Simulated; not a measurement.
## Molecular dynamics, with input and output: CH5FO3Si (part 1 of 3)

- system: CH5FO3Si
- method: RKS PBE-D4/STO-3G

It belongs to a series of runs on one base structure; here: dynamics from the start.

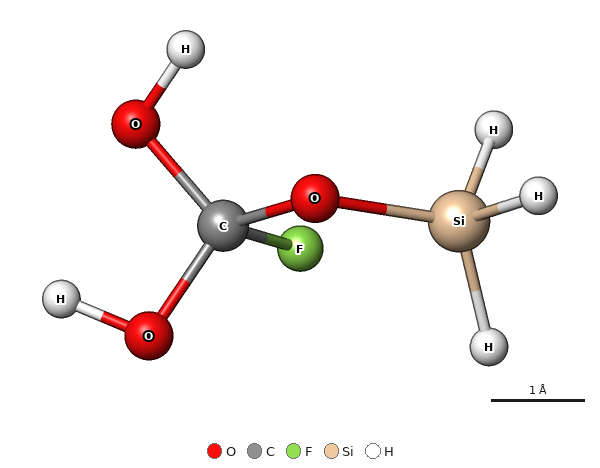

Figure 1. The input geometry (ball-and-stick view, seen at a tilt).

Input file:
```yaml
crystal:
  periodic: [false, false, false]
  atoms:
    - { symbol: O, position_ang: [0.247899, -2.1173, 0.172736] }
    - { symbol: C, position_ang: [-0.368922, -0.798332, 0.134273] }
    - { symbol: O, position_ang: [-1.773775, -0.985156, 0.502501] }
    - { symbol: F, position_ang: [-0.240472, -0.263823, -1.234695] }
    - { symbol: O, position_ang: [0.298167, 0.212751, 0.908603] }
    - { symbol: Si, position_ang: [0.935617, 1.356751, -0.286776] }
    - { symbol: H, position_ang: [-0.594177, -2.689947, 0.375002] }
    - { symbol: H, position_ang: [-1.979001, -0.083465, 0.971605] }
    - { symbol: H, position_ang: [-0.040494, 2.194193, -0.979893] }
    - { symbol: H, position_ang: [1.969754, 0.869014, -1.193496] }
    - { symbol: H, position_ang: [1.610803, 2.248314, 0.65064] }
basis:
  gaussian: { orbitals: STO-3G }
hamiltonian:
  xc: pbe
  dispersion: d4
md:
  timestep: 0.5
  n_steps: 135
  ensemble: nvt_nose_hoover
  temperature: 500.0
  initial_velocities: maxwell_boltzmann
  seed: 425252
  nose_hoover: { tau: 300.0, chain_length: 3 }
scf:
  lower_state_search: "off"
```

Command:
```bash
dft run input.yaml --threads 1 --pin off --max-ram 2048MiB --backend cpu --events-out ev --progress --plain --runs-dir out
```

Output:
```
Engine: dft, x86_64-unknown-linux-gnu
Functional definition: PBE
  parameter kappa = 0.804
  parameter beta = 0.06672455060314922
  exchange = pbe_x(kappa = kappa, mu = beta*pi^2/3)
  correlation = pbe_c(beta = beta)
these checks for a lower state are left out or cut short: stability, starts, cluster_reference, orbital_swaps, neighbouring_geometries, increment
586 factors; integrals over basis functions are off by at most 8.7e-6 eV
mean field evaluation 1: about -17606.2129 eV, gradient 3.8e1 eV
mean field evaluation 2: about -17596.7355 eV, gradient 7.3e1 eV
mean field evaluation 4: about -17610.4683 eV, gradient 4.2e0 eV
mean field evaluation 8: about -17610.4194 eV, gradient 4.9e-2 eV
mean field evaluation 16: about -17610.4194 eV, gradient 8.9e-6 eV
mean field -17610.41939750 eV, -647.1709760872 hartree, gradient 8.9e-6 eV, S^2 0.000000; 0 other end points of the search recorded, 0 dependent functions left out
the calculation of the forces begins
reference -17610.41941910 eV, -647.1709768810 hartree; 29, 29 occupied and 10, 10 virtual orbitals, 586 factors
md step     0: t =     0.00 fs  T =   500.0 K  F+E_penalty+E_count = -17610.63456824 eV  E_kin = 0.581670 eV  conserved = -17610.05289825 eV  (14 SCF iters)
these checks for a lower state are left out or cut short: stability, starts, cluster_reference, orbital_swaps, neighbouring_geometries, increment
586 factors; integrals over basis functions are off by at most 8.7e-6 eV
mean field -17610.40070968 eV, -647.1702893224 hartree, gradient 3.0e-6 eV, S^2 0.000000; 0 other end points of the search recorded, 0 dependent functions left out
the calculation of the forces begins
reference -17610.40073135 eV, -647.1702901186 hartree; 29, 29 occupied and 10, 10 virtual orbitals, 586 factors
md step     1: t =     0.50 fs  T =   484.1 K  F+E_penalty+E_count = -17610.61588057 eV  E_kin = 0.563221 eV  conserved = -17610.05265996 eV  (20 SCF iters, 3 dispersion substeps)
[... from here on the SCF iterations and repeated set-up lines of each step are left out, up to the last step ...]
md step     2: t =     1.00 fs  T =   441.5 K  F+E_penalty+E_count = -17610.56511922 eV  E_kin = 0.513658 eV  conserved = -17610.05146181 eV  (20 SCF iters, 3 dispersion substeps)
md step     3: t =     1.50 fs  T =   388.2 K  F+E_penalty+E_count = -17610.50144813 eV  E_kin = 0.451654 eV  conserved = -17610.04979441 eV  (20 SCF iters, 3 dispersion substeps)
md step     4: t =     2.00 fs  T =   345.3 K  F+E_penalty+E_count = -17610.45044067 eV  E_kin = 0.401754 eV  conserved = -17610.04868789 eV  (20 SCF iters, 3 dispersion substeps)
md step     5: t =     2.50 fs  T =   326.6 K  F+E_penalty+E_count = -17610.42886588 eV  E_kin = 0.379994 eV  conserved = -17610.04887487 eV  (20 SCF iters, 3 dispersion substeps)
md step     6: t =     3.00 fs  T =   330.2 K  F+E_penalty+E_count = -17610.43416544 eV  E_kin = 0.384122 eV  conserved = -17610.05004864 eV  (20 SCF iters, 3 dispersion substeps)
md step     7: t =     3.50 fs  T =   341.7 K  F+E_penalty+E_count = -17610.44874576 eV  E_kin = 0.397521 eV  conserved = -17610.05123319 eV  (20 SCF iters, 3 dispersion substeps)
md step     8: t =     4.00 fs  T =   345.9 K  F+E_penalty+E_count = -17610.45409091 eV  E_kin = 0.402370 eV  conserved = -17610.05173258 eV  (20 SCF iters, 3 dispersion substeps)
md step     9: t =     4.50 fs  T =   335.2 K  F+E_penalty+E_count = -17610.44145542 eV  E_kin = 0.389961 eV  conserved = -17610.05151026 eV  (20 SCF iters, 3 dispersion substeps)
md step    10: t =     5.00 fs  T =   311.4 K  F+E_penalty+E_count = -17610.41314398 eV  E_kin = 0.362260 eV  conserved = -17610.05090487 eV  (20 SCF iters, 3 dispersion substeps)
md step    11: t =     5.50 fs  T =   281.6 K  F+E_penalty+E_count = -17610.37782792 eV  E_kin = 0.327588 eV  conserved = -17610.05026572 eV  (20 SCF iters, 3 dispersion substeps)
md step    12: t =     6.00 fs  T =   254.0 K  F+E_penalty+E_count = -17610.34522567 eV  E_kin = 0.295459 eV  conserved = -17610.04979790 eV  (20 SCF iters, 3 dispersion substeps)
md step    13: t =     6.50 fs  T =   234.8 K  F+E_penalty+E_count = -17610.32272150 eV  E_kin = 0.273185 eV  conserved = -17610.04957414 eV  (20 SCF iters, 3 dispersion substeps)
md step    14: t =     7.00 fs  T =   227.3 K  F+E_penalty+E_count = -17610.31398230 eV  E_kin = 0.264427 eV  conserved = -17610.04959902 eV  (20 SCF iters, 3 dispersion substeps)
md step    15: t =     7.50 fs  T =   231.2 K  F+E_penalty+E_count = -17610.31874356 eV  E_kin = 0.268942 eV  conserved = -17610.04985220 eV  (20 SCF iters, 3 dispersion substeps)
md step    16: t =     8.00 fs  T =   243.1 K  F+E_penalty+E_count = -17610.33310054 eV  E_kin = 0.282858 eV  conserved = -17610.05030122 eV  (20 SCF iters, 3 dispersion substeps)
md step    17: t =     8.50 fs  T =   257.3 K  F+E_penalty+E_count = -17610.35012919 eV  E_kin = 0.299324 eV  conserved = -17610.05087361 eV  (20 SCF iters, 3 dispersion substeps)
md step    18: t =     9.00 fs  T =   266.4 K  F+E_penalty+E_count = -17610.36123698 eV  E_kin = 0.309914 eV  conserved = -17610.05140152 eV  (20 SCF iters, 3 dispersion substeps)
md step    19: t =     9.50 fs  T =   264.3 K  F+E_penalty+E_count = -17610.35899212 eV  E_kin = 0.307492 eV  conserved = -17610.05159007 eV  (20 SCF iters, 3 dispersion substeps)
md step    20: t =    10.00 fs  T =   249.8 K  F+E_penalty+E_count = -17610.34166697 eV  E_kin = 0.290640 eV  conserved = -17610.05112896 eV  (20 SCF iters, 3 dispersion substeps)
md step    21: t =    10.50 fs  T =   230.1 K  F+E_penalty+E_count = -17610.31753868 eV  E_kin = 0.267630 eV  conserved = -17610.05002277 eV  (20 SCF iters, 3 dispersion substeps)
md step    22: t =    11.00 fs  T =   219.5 K  F+E_penalty+E_count = -17610.30408144 eV  E_kin = 0.255309 eV  conserved = -17610.04889846 eV  (20 SCF iters, 3 dispersion substeps)
md step    23: t =    11.50 fs  T =   231.8 K  F+E_penalty+E_count = -17610.31821829 eV  E_kin = 0.269654 eV  conserved = -17610.04870336 eV  (20 SCF iters, 3 dispersion substeps)
md step    24: t =    12.00 fs  T =   269.0 K  F+E_penalty+E_count = -17610.36257634 eV  E_kin = 0.312948 eV  conserved = -17610.04978207 eV  (20 SCF iters, 3 dispersion substeps)
md step    25: t =    12.50 fs  T =   317.6 K  F+E_penalty+E_count = -17610.42069985 eV  E_kin = 0.369444 eV  conserved = -17610.05142839 eV  (20 SCF iters, 3 dispersion substeps)
md step    26: t =    13.00 fs  T =   356.6 K  F+E_penalty+E_count = -17610.46720041 eV  E_kin = 0.414802 eV  conserved = -17610.05259239 eV  (20 SCF iters, 3 dispersion substeps)
md step    27: t =    13.50 fs  T =   370.2 K  F+E_penalty+E_count = -17610.48324706 eV  E_kin = 0.430701 eV  conserved = -17610.05276518 eV  (21 SCF iters, 3 dispersion substeps)
md step    28: t =    14.00 fs  T =   354.9 K  F+E_penalty+E_count = -17610.46475478 eV  E_kin = 0.412890 eV  conserved = -17610.05210899 eV  (21 SCF iters, 3 dispersion substeps)
md step    29: t =    14.50 fs  T =   317.9 K  F+E_penalty+E_count = -17610.42065445 eV  E_kin = 0.369849 eV  conserved = -17610.05107363 eV  (21 SCF iters, 3 dispersion substeps)
md step    30: t =    15.00 fs  T =   272.1 K  F+E_penalty+E_count = -17610.36636962 eV  E_kin = 0.316602 eV  conserved = -17610.05005735 eV  (22 SCF iters, 3 dispersion substeps)
md step    31: t =    15.50 fs  T =   230.9 K  F+E_penalty+E_count = -17610.31757603 eV  E_kin = 0.268583 eV  conserved = -17610.04930132 eV  (22 SCF iters, 3 dispersion substeps)
md step    32: t =    16.00 fs  T =   204.2 K  F+E_penalty+E_count = -17610.28617291 eV  E_kin = 0.237583 eV  conserved = -17610.04891594 eV  (22 SCF iters, 3 dispersion substeps)
md step    33: t =    16.50 fs  T =   197.4 K  F+E_penalty+E_count = -17610.27829293 eV  E_kin = 0.229700 eV  conserved = -17610.04893531 eV  (21 SCF iters, 3 dispersion substeps)
md step    34: t =    17.00 fs  T =   210.3 K  F+E_penalty+E_count = -17610.29362386 eV  E_kin = 0.244633 eV  conserved = -17610.04935185 eV  (21 SCF iters, 3 dispersion substeps)
md step    35: t =    17.50 fs  T =   237.1 K  F+E_penalty+E_count = -17610.32555974 eV  E_kin = 0.275831 eV  conserved = -17610.05010971 eV  (21 SCF iters, 3 dispersion substeps)
md step    36: t =    18.00 fs  T =   267.8 K  F+E_penalty+E_count = -17610.36222507 eV  E_kin = 0.311557 eV  conserved = -17610.05107293 eV  (21 SCF iters, 3 dispersion substeps)
md step    37: t =    18.50 fs  T =   290.0 K  F+E_penalty+E_count = -17610.38887244 eV  E_kin = 0.337332 eV  conserved = -17610.05197254 eV  (21 SCF iters, 3 dispersion substeps)
md step    38: t =    19.00 fs  T =   292.6 K  F+E_penalty+E_count = -17610.39231021 eV  E_kin = 0.340366 eV  conserved = -17610.05240539 eV  (21 SCF iters, 3 dispersion substeps)
md step    39: t =    19.50 fs  T =   271.3 K  F+E_penalty+E_count = -17610.36710409 eV  E_kin = 0.315597 eV  conserved = -17610.05199757 eV  (21 SCF iters, 3 dispersion substeps)
md step    40: t =    20.00 fs  T =   232.6 K  F+E_penalty+E_count = -17610.32081697 eV  E_kin = 0.270562 eV  conserved = -17610.05077196 eV  (21 SCF iters, 3 dispersion substeps)
md step    41: t =    20.50 fs  T =   192.6 K  F+E_penalty+E_count = -17610.27296514 eV  E_kin = 0.224098 eV  conserved = -17610.04940829 eV  (22 SCF iters, 3 dispersion substeps)
md step    42: t =    21.00 fs  T =   168.7 K  F+E_penalty+E_count = -17610.24450298 eV  E_kin = 0.196198 eV  conserved = -17610.04886632 eV  (22 SCF iters, 3 dispersion substeps)
md step    43: t =    21.50 fs  T =   167.6 K  F+E_penalty+E_count = -17610.24382806 eV  E_kin = 0.194934 eV  conserved = -17610.04947475 eV  (22 SCF iters, 3 dispersion substeps)
md step    44: t =    22.00 fs  T =   182.2 K  F+E_penalty+E_count = -17610.26200035 eV  E_kin = 0.211997 eV  conserved = -17610.05060527 eV  (22 SCF iters, 3 dispersion substeps)
md step    45: t =    22.50 fs  T =   198.5 K  F+E_penalty+E_count = -17610.28165860 eV  E_kin = 0.230902 eV  conserved = -17610.05138299 eV  (22 SCF iters, 3 dispersion substeps)
md step    46: t =    23.00 fs  T =   205.6 K  F+E_penalty+E_count = -17610.28993472 eV  E_kin = 0.239135 eV  conserved = -17610.05145278 eV  (22 SCF iters, 3 dispersion substeps)
md step    47: t =    23.50 fs  T =   201.2 K  F+E_penalty+E_count = -17610.28435471 eV  E_kin = 0.234018 eV  conserved = -17610.05101650 eV  (22 SCF iters, 3 dispersion substeps)
md step    48: t =    24.00 fs  T =   189.8 K  F+E_penalty+E_count = -17610.27048324 eV  E_kin = 0.220746 eV  conserved = -17610.05044447 eV  (22 SCF iters, 3 dispersion substeps)
md step    49: t =    24.50 fs  T =   178.2 K  F+E_penalty+E_count = -17610.25654519 eV  E_kin = 0.207286 eV  conserved = -17610.04999228 eV  (22 SCF iters, 3 dispersion substeps)
md step    50: t =    25.00 fs  T =   172.2 K  F+E_penalty+E_count = -17610.24937137 eV  E_kin = 0.200382 eV  conserved = -17610.04974767 eV  (22 SCF iters, 3 dispersion substeps)
md step    51: t =    25.50 fs  T =   175.2 K  F+E_penalty+E_count = -17610.25274336 eV  E_kin = 0.203822 eV  conserved = -17610.04970633 eV  (22 SCF iters, 3 dispersion substeps)
md step    52: t =    26.00 fs  T =   187.6 K  F+E_penalty+E_count = -17610.26723671 eV  E_kin = 0.218202 eV  conserved = -17610.04984732 eV  (22 SCF iters, 3 dispersion substeps)
md step    53: t =    26.50 fs  T =   207.3 K  F+E_penalty+E_count = -17610.29045443 eV  E_kin = 0.241130 eV  conserved = -17610.05016851 eV  (22 SCF iters, 3 dispersion substeps)
md step    54: t =    27.00 fs  T =   229.8 K  F+E_penalty+E_count = -17610.31713611 eV  E_kin = 0.267350 eV  conserved = -17610.05066580 eV  (22 SCF iters, 3 dispersion substeps)
md step    55: t =    27.50 fs  T =   248.5 K  F+E_penalty+E_count = -17610.33942550 eV  E_kin = 0.289071 eV  conserved = -17610.05127418 eV  (22 SCF iters, 3 dispersion substeps)
md step    56: t =    28.00 fs  T =   255.6 K  F+E_penalty+E_count = -17610.34817744 eV  E_kin = 0.297347 eV  conserved = -17610.05179267 eV  (22 SCF iters, 3 dispersion substeps)
md step    57: t =    28.50 fs  T =   245.3 K  F+E_penalty+E_count = -17610.33629169 eV  E_kin = 0.285421 eV  conserved = -17610.05187570 eV  (21 SCF iters, 3 dispersion substeps)
md step    58: t =    29.00 fs  T =   218.1 K  F+E_penalty+E_count = -17610.30394124 eV  E_kin = 0.253778 eV  conserved = -17610.05120928 eV  (21 SCF iters, 3 dispersion substeps)
md step    59: t =    29.50 fs  T =   183.9 K  F+E_penalty+E_count = -17610.26278446 eV  E_kin = 0.213970 eV  conserved = -17610.04989629 eV  (22 SCF iters, 3 dispersion substeps)
md step    60: t =    30.00 fs  T =   159.9 K  F+E_penalty+E_count = -17610.23362481 eV  E_kin = 0.186041 eV  conserved = -17610.04869734 eV  (22 SCF iters, 3 dispersion substeps)
md step    61: t =    30.50 fs  T =   161.0 K  F+E_penalty+E_count = -17610.23473003 eV  E_kin = 0.187309 eV  conserved = -17610.04856469 eV  (22 SCF iters, 3 dispersion substeps)
md step    62: t =    31.00 fs  T =   188.7 K  F+E_penalty+E_count = -17610.26802122 eV  E_kin = 0.219507 eV  conserved = -17610.04969162 eV  (22 SCF iters, 3 dispersion substeps)
md step    63: t =    31.50 fs  T =   228.9 K  F+E_penalty+E_count = -17610.31636607 eV  E_kin = 0.266313 eV  conserved = -17610.05127143 eV  (22 SCF iters, 3 dispersion substeps)
md step    64: t =    32.00 fs  T =   261.5 K  F+E_penalty+E_count = -17610.35521296 eV  E_kin = 0.304156 eV  conserved = -17610.05232464 eV  (21 SCF iters, 3 dispersion substeps)
md step    65: t =    32.50 fs  T =   271.7 K  F+E_penalty+E_count = -17610.36724881 eV  E_kin = 0.316107 eV  conserved = -17610.05246354 eV  (21 SCF iters, 3 dispersion substeps)
md step    66: t =    33.00 fs  T =   256.5 K  F+E_penalty+E_count = -17610.34890724 eV  E_kin = 0.298395 eV  conserved = -17610.05188782 eV  (21 SCF iters, 3 dispersion substeps)
md step    67: t =    33.50 fs  T =   222.2 K  F+E_penalty+E_count = -17610.30804407 eV  E_kin = 0.258478 eV  conserved = -17610.05099177 eV  (22 SCF iters, 3 dispersion substeps)
md step    68: t =    34.00 fs  T =   180.1 K  F+E_penalty+E_count = -17610.25816007 eV  E_kin = 0.209541 eV  conserved = -17610.05008792 eV  (22 SCF iters, 3 dispersion substeps)
md step    69: t =    34.50 fs  T =   142.3 K  F+E_penalty+E_count = -17610.21337918 eV  E_kin = 0.165521 eV  conserved = -17610.04936200 eV  (22 SCF iters, 3 dispersion substeps)
md step    70: t =    35.00 fs  T =   118.5 K  F+E_penalty+E_count = -17610.18523188 eV  E_kin = 0.137839 eV  conserved = -17610.04892561 eV  (22 SCF iters, 3 dispersion substeps)
md step    71: t =    35.50 fs  T =   114.6 K  F+E_penalty+E_count = -17610.18066151 eV  E_kin = 0.133357 eV  conserved = -17610.04886357 eV  (14 SCF iters, 3 dispersion substeps)
md step    72: t =    36.00 fs  T =   131.5 K  F+E_penalty+E_count = -17610.20061541 eV  E_kin = 0.152969 eV  conserved = -17610.04923411 eV  (22 SCF iters, 3 dispersion substeps)
md step    73: t =    36.50 fs  T =   164.0 K  F+E_penalty+E_count = -17610.23923801 eV  E_kin = 0.190842 eV  conserved = -17610.05001823 eV  (22 SCF iters, 3 dispersion substeps)
md step    74: t =    37.00 fs  T =   202.0 K  F+E_penalty+E_count = -17610.28438872 eV  E_kin = 0.235004 eV  conserved = -17610.05105195 eV  (22 SCF iters, 3 dispersion substeps)
md step    75: t =    37.50 fs  T =   232.3 K  F+E_penalty+E_count = -17610.32049735 eV  E_kin = 0.270244 eV  conserved = -17610.05197319 eV  (22 SCF iters, 3 dispersion substeps)
md step    76: t =    38.00 fs  T =   244.0 K  F+E_penalty+E_count = -17610.33433737 eV  E_kin = 0.283832 eV  conserved = -17610.05228411 eV  (22 SCF iters, 3 dispersion substeps)
md step    77: t =    38.50 fs  T =   234.4 K  F+E_penalty+E_count = -17610.32246934 eV  E_kin = 0.272674 eV  conserved = -17610.05163450 eV  (22 SCF iters, 3 dispersion substeps)
md step    78: t =    39.00 fs  T =   212.8 K  F+E_penalty+E_count = -17610.29593373 eV  E_kin = 0.247575 eV  conserved = -17610.05025522 eV  (21 SCF iters, 3 dispersion substeps)
md step    79: t =    39.50 fs  T =   196.8 K  F+E_penalty+E_count = -17610.27609839 eV  E_kin = 0.228978 eV  conserved = -17610.04906952 eV  (22 SCF iters, 3 dispersion substeps)
```

The PBE-D4/STO-3G dynamics run behind this (11 atoms in its input) took 7.3 min of wall time on one thread of Intel Xeon Platinum 8175M (Skylake/Cascade Lake). The host was shared, so the time is rough. The program was a development build.
